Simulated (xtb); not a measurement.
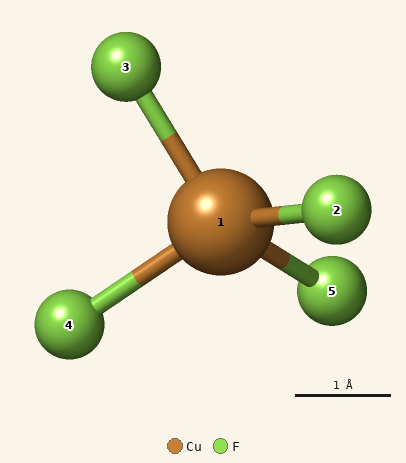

**Figure 1.** The input geometry (ball-and-stick view, seen at a tilt; atoms are numbered from 1 in the order of the input). Sticks mark near contacts. Bond lengths as drawn: Cu–F 1.75 to 2.00 Å.

## Geometry relaxation of CuF$_{4}$ (charge −2) (part 1 of 3)

- system: CuF$_{4}$, charge −2, multiplicity 2
- method: GFN1-xTB (xtb 6.7.1)

### Input (mol.xyz)
```
5

Cu     0.07861000     0.02725000     0.01598000
F      1.71850000    -0.03854000     0.63165000
F     -0.10044000     1.76605000    -0.76798000
F     -1.83679000    -0.03655000     0.59868000
F      0.07479000    -1.74333000    -0.75457000
```

Launched with:
```bash
xtb mol.xyz --ohess normal --gfn1 --chrg -2 --uhf 1 --parallel 1 | tee xtb.out
```

### What the program printed
```
* xtb version 6.7.1
   ID    Z sym.   atoms
    1   29 Cu     1
    2    9 F      2-5

           -------------------------------------------------
          |                Calculation Setup                |
           -------------------------------------------------

          program call               : xtb mol.xyz --ohess normal --gfn1 --chrg -2 --uhf 1 --parallel 1
          coordinate file            : mol.xyz
          omp threads                :                     1

########################################################################
[WARNING] Please study the warnings concerning your input carefully
-1- prog_main_parseArguments: The use of '--gfn1' is discouraged, please use '--gfn 1' next time
########################################################################

           -------------------------------------------------
          |                 G F N 1 - x T B                 |
           -------------------------------------------------

      * Hamiltonian:
        H0-scaling (s, p, d)           1.850000    2.250000    2.000000
        zeta-weighting                 0.000000
      * Dispersion:
        s8                             2.400000
        a1                             0.630000
        a2                             5.000000
        s9                             0.000000
      * Repulsion:
        kExp                           1.500000
        rExp                           1.000000
      * Coulomb:
        alpha                          2.000000
        third order                    atomic
        anisotropic                    false
      * Halogen bond correction:
        rad-scale                      1.300000
        damping                        0.440000

          ...................................................
          :                      SETUP                      :
          :.................................................:
          :  # basis functions                  26          :
          :  # atomic orbitals                  25          :
          :  # shells                           11          :
          :  # electrons                        41          :
          :  # halogen bonds                     0          :
          :  max. iterations                   250          :
          :  Hamiltonian                  GFN1-xTB          :
          :  restarted?                      false          :
          :  GBSA solvation                  false          :
          :  PC potential                    false          :
          :  electronic temp.          300.0000000     K    :
          :  accuracy                    1.0000000          :
          :  -> integral cutoff          0.2500000E+02      :
          :  -> integral neglect         0.1000000E-07      :
          :  -> SCF convergence          0.1000000E-05 Eh   :
          :  -> wf. convergence          0.2000000E-04 e    :
          :  Broyden damping             0.4000000          :
          :  net charge                         -2          :
          :  unpaired electrons                  1          :
          ...................................................

 iter      E             dE          RMSdq      gap      omega  full diag
   1    -25.4613463 -0.254613E+02  0.935E+00    8.37       0.0  T
   2    -25.4637274 -0.238108E-02  0.559E+00    8.33       1.0  T
   3    -25.4637844 -0.570522E-04  0.277E-01    8.27       1.0  T
   4    -25.4639619 -0.177474E-03  0.470E-02    8.29       1.0  T
   5    -25.4639712 -0.935545E-05  0.672E-03    8.28       6.7  T
   6    -25.4639713 -0.604428E-07  0.301E-03    8.29      14.8  T
   7    -25.4639713 -0.647401E-08  0.219E-04    8.29     204.3  T
   8    -25.4639713 -0.853184E-10  0.111E-05    8.29    4042.2  T
   9    -25.4639713 -0.319744E-12  0.744E-07    8.29   60072.4  T

   *** convergence criteria satisfied after 9 iterations ***

         #    Occupation            Energy/Eh            Energy/eV
      -------------------------------------------------------------
         1        2.0000           -0.3487151              -9.4890
       ...           ...                  ...                  ...
        15        2.0000           -0.0336599              -0.9159
        16        2.0000           -0.0326118              -0.8874
        17        2.0000            0.0031124               0.0847
        18        2.0000            0.0056791               0.1545
        19        2.0000            0.0106684               0.2903
        20        2.0000            0.0134090               0.3649
        21        1.0000            0.0351222               0.9557 (HOMO)
        22                          0.3395948               9.2408 (LUMO)
        23                          0.4125103              11.2250
        24                          0.6128648              16.6769
        25                          0.6777863              18.4435
      -------------------------------------------------------------
                  HL-Gap            0.3044726 Eh            8.2851 eV
             Fermi-level            0.1058250 Eh            2.8796 eV

 SCC (total)                   0 d,  0 h,  0 min,  0.009 sec
 SCC setup                      ...        0 min,  0.000 sec (  1.441%)
 Dispersion                     ...        0 min,  0.000 sec (  0.354%)
 classical contributions        ...        0 min,  0.000 sec (  0.192%)
 integral evaluation            ...        0 min,  0.002 sec ( 23.047%)
 iterations                     ...        0 min,  0.003 sec ( 36.734%)
 molecular gradient             ...        0 min,  0.003 sec ( 34.523%)
 printout                       ...        0 min,  0.000 sec (  3.418%)

         :::::::::::::::::::::::::::::::::::::::::::::::::::::
         ::                     SUMMARY                     ::
         :::::::::::::::::::::::::::::::::::::::::::::::::::::
         :: total energy             -25.462245282053 Eh    ::
         :: gradient norm              0.067943366683 Eh/a0 ::
         :: HOMO-LUMO gap              8.285120760235 eV    ::
         ::.................................................::
         :: SCC energy               -25.463971304434 Eh    ::
         :: -> electrostatic           0.661773592301 Eh    ::
         :: repulsion energy           0.002572917481 Eh    ::
         :: dispersion energy         -0.000846895100 Eh    ::
         :: halogen bond corr.         0.000000000000 Eh    ::
         :: add. restraining           0.000000000000 Eh    ::
         :: total charge              -1.999999999848 e     ::
         :::::::::::::::::::::::::::::::::::::::::::::::::::::

      -----------------------------------------------------------
     |                   =====================                   |
     |                        A N C O P T                        |
     |                   =====================                   |
     |               Approximate Normal Coordinate               |
     |                Rational Function Optimizer                |
      -----------------------------------------------------------
      -----------------------------------------------------------
     |                   =====================                   |
     |                        A N C O P T                        |
     |                   =====================                   |
     |               Approximate Normal Coordinate               |
     |                Rational Function Optimizer                |
      -----------------------------------------------------------

          ...................................................
          :                      SETUP                      :
          :.................................................:
          :   optimization level            normal          :
          :   max. optcycles                   200          :
          :   ANC micro-cycles                  20          :
          :   degrees of freedom                 9          :
          :.................................................:
          :   RF solver                   davidson          :
          :   write xtbopt.log                true          :
          :   linear?                        false          :
          :   energy convergence         0.5000000E-05 Eh   :
          :   grad. convergence          0.1000000E-02 Eh/α :
          :   maxmium RF displ.          1.0000000          :
          :   Hlow (freq-cutoff)         0.1000000E-01      :
          :   Hmax (freq-cutoff)         5.0000000          :
          :   S6 in model hess.         20.0000000          :
          ...................................................

generating ANC from exact Hessian ...
Using Lindh-Hessian (1995)
 Shifting diagonal of input Hessian by    4.5561899768919827E-004
 Lowest  eigenvalues of input Hessian
    0.000000    0.000000    0.000000    0.000000    0.000000    0.000000
    0.010000    0.012525    0.023949    0.031199    0.034575    0.258698
    0.375452    0.689673    1.056572
 Highest eigenvalues
    0.031199    0.034575    0.258698    0.375452    0.689673    1.056572

........................................................................
.............................. CYCLE    1 ..............................
........................................................................

 iter      E             dE          RMSdq      gap      omega  full diag
   1    -25.4639713 -0.254640E+02  0.687E-08    8.29       0.0  T
   2    -25.4639713  0.284217E-13  0.409E-08    8.29  100000.0  T
   3    -25.4639713 -0.710543E-14  0.467E-09    8.29  100000.0  T
     SCC iter.                  ...        0 min,  0.001 sec
     gradient                   ...        0 min,  0.003 sec
 * total energy  :   -25.4622453 Eh     change        0.3197442E-13 Eh
   gradient norm :     0.0679433 Eh/α   predicted     0.0000000E+00 (-100.00%)
   displ. norm   :     0.3178490 α      lambda       -0.9311380E-02
   maximum displ.:     0.1818778 α      in ANC's #1, #4, #3, ...

........................................................................
.............................. CYCLE    2 ..............................
........................................................................

 iter      E             dE          RMSdq      gap      omega  full diag
   1    -25.4702677 -0.254703E+02  0.998E-02    7.99       0.0  T
   2    -25.4702893 -0.216372E-04  0.377E-02    7.99       1.2  T
   3    -25.4702907 -0.139168E-05  0.161E-02    7.98       2.8  T
   4    -25.4702907 -0.966860E-09  0.104E-03    7.98      43.2  T
   5    -25.4702907 -0.512672E-08  0.775E-05    7.98     577.1  T
   6    -25.4702907 -0.184492E-10  0.728E-06    7.98    6145.7  T
     SCC iter.                  ...        0 min,  0.002 sec
     gradient                   ...        0 min,  0.003 sec
 * total energy  :   -25.4694730 Eh     change       -0.7227692E-02 Eh
   gradient norm :     0.0405523 Eh/α   predicted    -0.5126045E-02 ( -29.08%)
   displ. norm   :     0.3555782 α      lambda       -0.6804676E-02
   maximum displ.:     0.2125250 α      in ANC's #1, #4, #6, ...

........................................................................
.............................. CYCLE    3 ..............................
........................................................................

 iter      E             dE          RMSdq      gap      omega  full diag
   1    -25.4737150 -0.254737E+02  0.132E-01    7.61       0.0  T
   2    -25.4737859 -0.709050E-04  0.459E-02    7.60       1.0  T
   3    -25.4737880 -0.217939E-05  0.247E-02    7.60       1.8  T
   4    -25.4737880 -0.585056E-08  0.328E-03    7.60      13.6  T
   5    -25.4737881 -0.107361E-07  0.162E-04    7.60     275.2  T
   6    -25.4737881 -0.789413E-10  0.183E-05    7.60    2449.3  T
     SCC iter.                  ...        0 min,  0.002 sec
     gradient                   ...        0 min,  0.003 sec
 * total energy  :   -25.4737354 Eh     change       -0.4262401E-02 Eh
   gradient norm :     0.0146126 Eh/α   predicted    -0.3832512E-02 ( -10.09%)
   displ. norm   :     0.2690924 α      lambda       -0.1413768E-02
   maximum displ.:     0.2029178 α      in ANC's #1, #3, #2, ...

........................................................................
.............................. CYCLE    4 ..............................
........................................................................
```

Time and hardware: the xtb run behind this (5 atoms in its input) took 0.37 s (wall time) on one thread of Intel Xeon at 2.5 GHz (Skylake/Cascade Lake). The host was shared with other jobs, which can slow a run.
